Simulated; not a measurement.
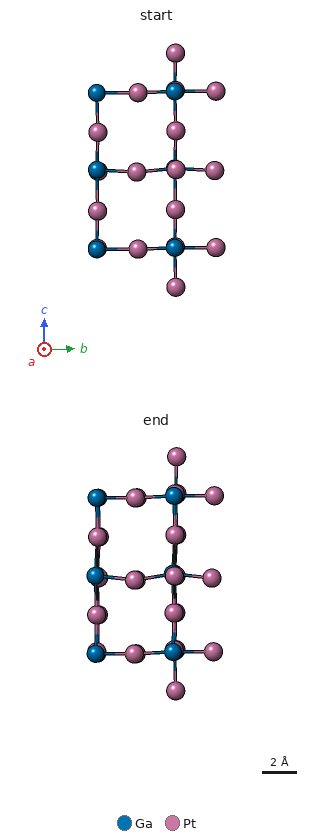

The structure of crystalline GaPt3 (a generated structure, set up in P1) (coarse preliminary run) before (top) and after (bottom) a relaxation, at one scale.

A ball-and-stick model of the cell of the calculation, seen along the a axis.

These are results of DFT PBE, scalar-relativistic, plane waves, PAW, not measurements.

Input
```yaml
crystal:
  lattice:
    - [4.730176013, -0.1519878323, -0.0094416683]
    - [-0.1519878323, 4.6690412215, 0.0461277435]
    - [-0.0188833366, 0.0922554869, 9.3531545244]
  atoms:
    - { symbol: Ga, position: [0.0134933204, -0.0116903425, 0.001021757] }
    - { symbol: Ga, position: [-0.0131634728, -0.0100502294, 0.5091984062] }
    - { symbol: Pt, position: [0.5090579682, 0.9958807788, 0.0070727347] }
    - { symbol: Pt, position: [0.4877954187, 1.0057724442, 0.5006698105] }
    - { symbol: Pt, position: [0.0135938996, 0.5010789107, 0.4900675999] }
    - { symbol: Pt, position: [-0.0010700173, 0.5175854467, -0.002574248] }
    - { symbol: Pt, position: [0.9984462118, -0.0011201009, 0.2455133035] }
    - { symbol: Pt, position: [-0.0081533284, 0.0025430924, 0.7490306363] }
basis:
  ecutwfc: 420
kpoints:
  mp_grid: { grid: [6, 6, 4] }
hamiltonian:
  xc: pbe
scf:
  occupations: { method: gaussian, width: 0.2 }
  lower_state_search: "off"
output:
  forces: true
  stress: true
  eigenvalues: true
relax:
  adjacent_minimum: "off"
  f_tol: 0.025
  max_steps: 60
  cell: { stress_tol: 0.25 }
```

Command:
```bash
dft run input.yaml --threads 1 --pin off --max-ram 2560MiB --backend cpu --events-out ev --progress --plain --runs-dir out
```

Describe what moved and what it gained.

The run was cut off at its time limit before the relaxation converged, so the last structure is only a point on the way. The largest move relative to the cell is that of Pt5, 0.20 Å along [2 −1 −2]. By element the largest moves are Pt 0.20 Å, Ga 0.07 Å. The drawn cell changes as follows: a 4.733 → 4.689 Å (−0.9 %), b 4.672 → 4.646 Å (−0.6 %), c 9.354 → 9.328 Å (−0.3 %), α 88.9° → 88.1°, β 90.2° → 90.5°, γ 93.7° → 96.1°; the volume changes by −2.1 %. Near-neighbour distances that change, for instance: Ga1–Pt6 2.478 → 2.347 Å, Ga2–Pt7 2.467 → 2.342 Å, Ga1–Pt6 (another image) 2.197 → 2.311 Å, Ga2–Pt8 2.245 → 2.326 Å. Bond angles that change, for instance: Ga2–Pt5–Ga2 169.3° → 159.7°, Pt5–Ga2–Pt5 169.3° → 159.7°, Pt4–Ga2–Pt5 98.4° → 105.6°. The space group stays P1 (No. 1). After 1 geometry step the energy has fallen by 104 meV per atom. Largest force component: 3.1 eV/Å at the start, 0.91 eV/Å at the end. Pressure: 0.28 GPa at the start and 0.40 GPa at the end.

Time and hardware: the PBE cell relaxation behind this (8 atoms in its input) was stopped at its time limit after 9.5 min of wall time on one thread of Intel Xeon at 2.5 GHz (Skylake/Cascade Lake), with a peak memory of 1.1 GiB. The host was shared with other jobs. The program was a development build.
